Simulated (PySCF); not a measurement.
# C8H7F: a tour of settings, part 2 of 2

PySCF 2.14.0. Atoms count from 0. Earlier steps stand in the parts before.

### Step 4. Ultraviolet spectrum: OPBE/def2-SVPD

The job: settings as JSON, then the geometry in Å.

```
{"job": {"kind": "uv", "xc": "OPBE", "basis": "def2-SVPD", "nstates": 12, "ntriplets": 5, "tda": false, "scf": {"guess": "1e", "max_cycle": 69}}, "charge": 0, "multiplicity": 1}
C      2.550505     1.211785    -0.012772
C      2.062420     0.001336    -0.279134
C      0.683050    -0.370261    -0.194207
C      0.022303    -1.544481    -0.427053
C     -1.280954    -0.971701    -0.094876
C     -2.534070    -1.396273    -0.044119
C     -0.581432     0.321153     0.166095
C     -1.036535     1.498967     0.551942
F     -0.261430     2.583568     0.746003
H      1.921151     2.026256     0.296683
H      3.602581     1.422770    -0.097630
H      2.724053    -0.799465    -0.589124
H      0.327780    -2.525789    -0.736519
H     -2.788139    -2.413495    -0.289269
H     -3.341613    -0.745429     0.242181
H     -2.077268     1.710003     0.750389
```

Method: TDDFT OPBE/def2-SVPD, vertical, gas phase, core orbitals frozen in the response.

The log of the run:

```text
final grid: 138872 points
cycle   1  E = -244.5482263386  dE =  7.495e+01  |g| = 1.509e+01  |ddm| = 7.393e+02
cycle   2  E = -262.8173790418  dE = -1.827e+01  |g| = 1.400e+01  |ddm| = 6.607e+02
cycle   3  E = -377.3453627498  dE = -1.145e+02  |g| = 8.073e+00  |ddm| = 2.324e+02
cycle   4  E = -347.7060999573  dE =  2.964e+01  |g| = 1.122e+01  |ddm| = 1.516e+02
cycle   5  E = -400.8871605222  dE = -5.318e+01  |g| = 5.045e+00  |ddm| = 1.487e+02
cycle   6  E = -382.9834147867  dE =  1.790e+01  |g| = 7.162e+00  |ddm| = 7.215e+01
cycle   7  E = -407.8425437708  dE = -2.486e+01  |g| = 1.496e+00  |ddm| = 7.466e+01
cycle   8  E = -407.4912465398  dE =  3.513e-01  |g| = 1.549e+00  |ddm| = 6.889e+00
cycle   9  E = -408.1787363346  dE = -6.875e-01  |g| = 7.065e-01  |ddm| = 5.476e+00
cycle  10  E = -408.2731495249  dE = -9.441e-02  |g| = 4.618e-01  |ddm| = 2.545e+00
cycle  11  E = -408.3182238438  dE = -4.507e-02  |g| = 2.455e-01  |ddm| = 1.599e+00
cycle  12  E = -408.3354191944  dE = -1.720e-02  |g| = 6.883e-02  |ddm| = 7.566e-01
cycle  13  E = -408.3366430195  dE = -1.224e-03  |g| = 1.856e-02  |ddm| = 1.862e-01
cycle  14  E = -408.3367067365  dE = -6.372e-05  |g| = 8.767e-03  |ddm| = 6.262e-02
cycle  15  E = -408.3367242415  dE = -1.751e-05  |g| = 2.828e-03  |ddm| = 2.778e-02
cycle  16  E = -408.3367264392  dE = -2.198e-06  |g| = 8.492e-04  |ddm| = 1.117e-02
cycle  17  E = -408.3367264919  dE = -5.273e-08  |g| = 7.009e-04  |ddm| = 3.737e-03
cycle  18  E = -408.3367266280  dE = -1.361e-07  |g| = 2.177e-04  |ddm| = 2.410e-03
cycle  19  E = -408.3367266401  dE = -1.209e-08  |g| = 5.256e-05  |ddm| = 6.977e-04
cycle  20  E = -408.3367266397  dE =  4.148e-10  |g| = 6.702e-05  |ddm| = 3.102e-04
cycle  21  E = -408.3367266408  dE = -1.139e-09  |g| = 1.131e-05  |ddm| = 1.854e-04
cycle  22  E = -408.3367266408  dE = -3.035e-11  |g| = 5.775e-06  |ddm| = 3.583e-05
converged SCF energy = -408.3367266408

Static polarisability (au): isotropic 107.479, principal 53.815 104.869 163.754

Singlet excitations
state   eV       nm        f      main configurations
  1   3.6171    342.8   0.01573   H-1->L 0.63, H->L 0.29
  2   4.1930    295.7   0.24177   H->L 0.53, H-1->L 0.18, H->L+1 0.16
  3   4.8589    255.2   0.32669   H->L+1 0.59, H-1->L 0.15, H-1->L+1 0.09
  4   5.4580    227.2   0.09276   H-2->L 0.59, H->L+2 0.34
  5   5.7926    214.0   0.00744   H->L+3 1.00
  6   5.8897    210.5   0.00001   H-3->L 0.99
  7   6.0106    206.3   0.35723   H-1->L+1 0.64, H-2->L+1 0.15, H->L+1 0.10
  8   6.0182    206.0   0.00033   H-4->L 0.69, H->L+4 0.29
  9   6.0411    205.2   0.00048   H->L+4 0.71, H-4->L 0.28
 10   6.1004    203.2   0.06805   H-1->L+2 0.52, H->L+2 0.30, H-2->L 0.12
 11   6.1132    202.8   0.00014   H->L+5 0.99
 12   6.2897    197.1   0.00054   H-1->L+3 0.99

Triplet excitations (Tamm-Dancoff, eV): 2.4362 3.2536 3.8425 4.2399 4.4541
```

Wall time 56 s (1 thread of Intel Xeon 6975P-C, shared host); peak memory 0.74 GiB.

Despite a poor start guess, the SCF converged in 22 cycles.

Key values: HOMO -5.50 eV, LUMO -2.46 eV; lowest singlet 3.62 eV.

### Step 5. Shielding tensors: WP04/cc-pVDZ in benzene

Same as in step 4 but for these lines:

```diff
@@ -1,2 +1,2 @@
-{"job": {"kind": "uv", "xc": "OPBE", "basis": "def2-SVPD", "nstates": 12, "ntriplets": 5, "tda": false, "scf": {"guess": "1e", "max_cycle": 69}}, "charge": 0, "multiplicity": 1}
+{"job": {"kind": "nmr", "xc": "WP04", "basis": "cc-pVDZ", "solvent": "benzene", "pop": true, "scf": {"aux": "def2-universal-jkfit", "level_shift": 0.1}}, "charge": 0, "multiplicity": 1}
 C      2.550505     1.211785    -0.012772
```

Method: GIAO WP04/cc-pVDZ NMR shielding, non-relativistic, IEF-PCM benzene.

The log of the run:

```text
final grid: 138872 points
cycle   1  E = -418.0346032768  dE =  1.370e+00  |g| = 7.234e-01  |ddm| = 9.599e+00
cycle   2  E = -418.0110710056  dE =  2.353e-02  |g| = 8.753e-01  |ddm| = 2.796e+00
cycle   3  E = -418.1381000867  dE = -1.270e-01  |g| = 1.061e-01  |ddm| = 1.226e+00
cycle   4  E = -418.1412900462  dE = -3.190e-03  |g| = 2.513e-02  |ddm| = 2.754e-01
cycle   5  E = -418.1413944758  dE = -1.044e-04  |g| = 1.340e-02  |ddm| = 6.839e-02
cycle   6  E = -418.1414356391  dE = -4.116e-05  |g| = 2.587e-03  |ddm| = 2.449e-02
cycle   7  E = -418.1414370315  dE = -1.392e-06  |g| = 1.210e-03  |ddm| = 6.323e-03
cycle   8  E = -418.1414373637  dE = -3.322e-07  |g| = 3.308e-04  |ddm| = 1.857e-03
cycle   9  E = -418.1414373876  dE = -2.392e-08  |g| = 1.417e-04  |ddm| = 6.381e-04
cycle  10  E = -418.1414373926  dE = -5.008e-09  |g| = 2.701e-05  |ddm| = 2.423e-04
cycle  11  E = -418.1414373928  dE = -1.174e-10  |g| = 2.132e-05  |ddm| = 8.121e-05
level shift removed, Fock matrix diagonalised once more
converged SCF energy = -418.1414373928

GIAO shielding tensors (ppm)
atom      isotropic    diamagn.    paramagn.     s11        s22        s33       span
  0 C       68.373     258.379    -190.006    -28.116     62.760    170.476    198.592
  1 C       66.216     257.900    -191.684    -36.557     70.375    164.830    201.387
  2 C       37.629     247.643    -210.014    -52.749     33.085    132.553    185.302
  3 C       52.233     257.082    -204.849    -21.597     35.073    143.222    164.818
  4 C       46.129     245.913    -199.784    -50.213     48.397    140.203    190.416
  5 C       96.464     266.628    -170.163     14.807     95.313    179.273    164.466
  6 C       64.753     247.733    -182.980    -12.365     69.972    136.651    149.016
  7 C       56.505     266.017    -209.512     -4.855     77.983     96.387    101.243
  8 F      329.079     477.790    -148.711    259.960    325.344    401.933    141.974
  9 H       25.940      37.144     -11.203     23.655     25.156     29.011      5.356
 10 H       26.501      26.899      -0.398     24.640     25.834     29.029      4.390
 11 H       25.673      30.569      -4.896     24.090     24.183     28.747      4.657
 12 H       25.494      34.364      -8.869     23.975     25.247     27.261      3.286
 13 H       27.383      30.223      -2.840     25.884     25.989     30.275      4.391
 14 H       27.448      34.103      -6.655     25.866     25.910     30.569      4.703
 15 H       25.350      33.229      -7.879     22.045     25.152     28.854      6.809
```

Run time: 20 s. Hardware: 1 thread of Intel Xeon 6975P-C, shared host; peak memory 0.89 GiB.

In short: σ C2 37.6, C4 46.1, C3 52.2, C7 56.5, H15 25.35, H12 25.49 ppm.

### Step 6. TDDFT and polarisability: KT2/def2-SVPD

Same as in step 5 but for these lines:

```diff
@@ -1,2 +1,2 @@
-{"job": {"kind": "nmr", "xc": "WP04", "basis": "cc-pVDZ", "solvent": "benzene", "pop": true, "scf": {"aux": "def2-universal-jkfit", "level_shift": 0.1}}, "charge": 0, "multiplicity": 1}
+{"job": {"kind": "uv", "xc": "KT2", "basis": "def2-SVPD", "nstates": 6, "ntriplets": 2, "tda": false}, "charge": 0, "multiplicity": 1}
 C      2.550505     1.211785    -0.012772
```

Method: TDDFT KT2/def2-SVPD, vertical, gas phase, core orbitals frozen in the response.

The log of the run:

```text
coarse grid: 14120 points
cycle   1  E = -415.2113195555  dE =  1.237e+00  |g| = 6.255e-01  |ddm| = 1.631e+01
cycle   2  E = -415.0948737311  dE =  1.164e-01  |g| = 9.950e-01  |ddm| = 4.584e+00
cycle   3  E = -415.2963413275  dE = -2.015e-01  |g| = 1.644e-01  |ddm| = 2.175e+00
cycle   4  E = -415.3019198778  dE = -5.579e-03  |g| = 6.207e-02  |ddm| = 6.859e-01
cycle   5  E = -415.3024666714  dE = -5.468e-04  |g| = 4.508e-02  |ddm| = 2.890e-01
cycle   6  E = -415.3030901588  dE = -6.235e-04  |g| = 7.975e-03  |ddm| = 1.125e-01
cycle   7  E = -415.3031051632  dE = -1.500e-05  |g| = 3.785e-03  |ddm| = 3.417e-02
cycle   8  E = -415.3031082814  dE = -3.118e-06  |g| = 1.246e-03  |ddm| = 1.104e-02
final grid: 138872 points
cycle   9  E = -415.3445885298  dE = -6.203e-05  |g| = 2.845e-02  |ddm| = 8.535e-01
cycle  10  E = -415.3439538552  dE =  6.347e-04  |g| = 6.095e-02  |ddm| = 1.682e-01
cycle  11  E = -415.3447132939  dE = -7.594e-04  |g| = 1.290e-02  |ddm| = 1.311e-01
cycle  12  E = -415.3447585504  dE = -4.526e-05  |g| = 2.868e-03  |ddm| = 2.787e-02
cycle  13  E = -415.3447605256  dE = -1.975e-06  |g| = 7.704e-04  |ddm| = 8.380e-03
cycle  14  E = -415.3447606467  dE = -1.211e-07  |g| = 4.716e-04  |ddm| = 2.868e-03
cycle  15  E = -415.3447607186  dE = -7.192e-08  |g| = 7.119e-05  |ddm| = 1.566e-03
cycle  16  E = -415.3447607199  dE = -1.312e-09  |g| = 2.727e-05  |ddm| = 2.845e-04
cycle  17  E = -415.3447607201  dE = -1.963e-10  |g| = 7.722e-06  |ddm| = 1.285e-04
converged SCF energy = -415.3447607201

Static polarisability (au): isotropic 111.787, principal 57.682 108.382 169.297

Singlet excitations
state   eV       nm        f      main configurations
  1   3.6356    341.0   0.01680   H-1->L 0.67, H->L 0.25
  2   4.1517    298.6   0.24091   H->L 0.56, H->L+1 0.18, H-1->L 0.14
  3   4.7659    260.1   0.34146   H->L+1 0.59, H-1->L 0.16, H->L 0.10
  4   5.4445    227.7   0.08985   H-2->L 0.58, H->L+2 0.36
  5   5.7841    214.4   0.01131   H->L+3 1.00
  6   5.9060    209.9   0.33172   H-1->L+1 0.69, H-2->L+1 0.11, H->L+1 0.09

Triplet excitations (Tamm-Dancoff, eV): 2.4195 3.2469
```

It took 38 s on 1 thread of Intel Xeon 6975P-C, shared host; peak memory 0.74 GiB.

This run: HOMO -5.52 eV, LUMO -2.49 eV; lowest singlet 3.64 eV.

### Step 7. Side by side: NMR shifts

Isotropic shieldings (ppm) of some atoms, chosen among heavy atoms and hydrogens apart, with basis size and wall time:

```tsv
run	C3	C7	C1	C0	H11	H9	F8	functions	time
PBE0/pcSseg-1	39.9	43.4	52.2	54.1	24.94	25.20	316.5	188	28 s
WP04/cc-pVDZ in benzene	52.2	56.5	66.2	68.4	25.67	25.94	329.1	161	20 s
```

### Step 8. Side by side: electronic excitations

Excitations and ground-state properties, with basis size and wall time:

```tsv
run	lowest singlet (eV)	brightest (eV)	f	gap (eV)	α (Å³)	μ (D)	functions	time
PBE0/def2-SVPD	4.24	6.29	0.427	4.74	15.87	1.19	239	33 s
OPBE/def2-SVPD	3.62	6.01	0.357	3.04	15.93	1.04	239	56 s
KT2/def2-SVPD	3.64	4.77	0.341	3.04	16.57	1.10	239	38 s
```

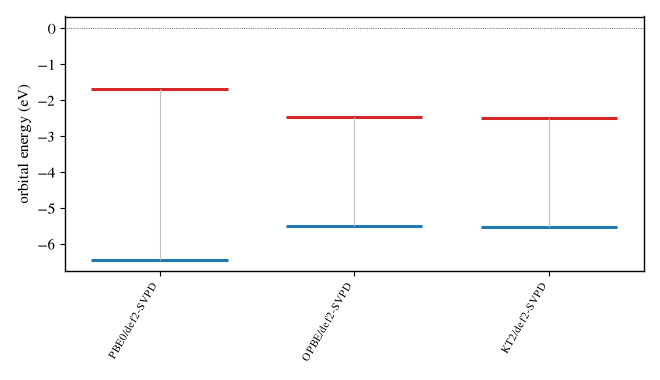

HOMO (blue) and LUMO (red) run by run.

### Step 9. Outcome

What follows sums up all 2 parts.

| quantity | value |
| --- | --- |
| 13C shifts against TMS (PBE0/pcSseg-1) | 160.7, 150.8, 147.0, 143.5, 134.7, 132.8, 128.4, 100.7 ppm |
| 1H shifts against TMS (PBE0/pcSseg-1) | 6.96, 6.80, 6.78, 6.52, 5.91, 5.03, 4.91 ppm |
| 19F shifts against CFCl3 (PBE0/pcSseg-1) | -145.5 ppm |
| surface potential, least and greatest | -0.70 V and 1.15 V |
| lowest singlet (PBE0/def2-SVPD) | 4.24 eV (292 nm), f = 0.124 |
| brightest single state of those computed | state 6, 6.29 eV, f = 0.427 |
| lowest triplet | 2.43 eV |
| range of the shielding of C0 | 54.1 to 68.4 ppm |
| range of the lowest singlet | 3.62 to 4.24 eV |

Single values in the summary come from the first run of each kind that ended normally (PBE0/pcSseg-1; PBE0/def2-SVPD), which need not be the best level. By nearest atom (PBE0/pcSseg-1), the HOMO sits on C3 21 %; C0, C2, C5 about 15 % each and the LUMO on C0, C2, C3 about 19 % each; C5 11 %. The first singlet state (HOMO→LUMO 0.50, HOMO−1→LUMO 0.44) lies at 4.24 eV and is bright; of the 6 states computed, the strongest absorption comes from state 6 at 6.29 eV (the last computed, so partners may be missing). The lowest triplet lies 1.82 eV below the lowest singlet (triplets in Tamm-Dancoff, singlets in full TDDFT). Across the 2 runs the shielding of C0 moves most, between 54.1 (PBE0/pcSseg-1) and 68.4 ppm (WP04/cc-pVDZ in benzene). The lowest singlet runs from 3.62 eV (OPBE/def2-SVPD) to 4.24 eV (PBE0/def2-SVPD), while the orbital gap spans 3.04 to 4.74 eV. The lowest state need not be the same one in every run. The runs solved for a few states only, so the brightest column depends on that window.
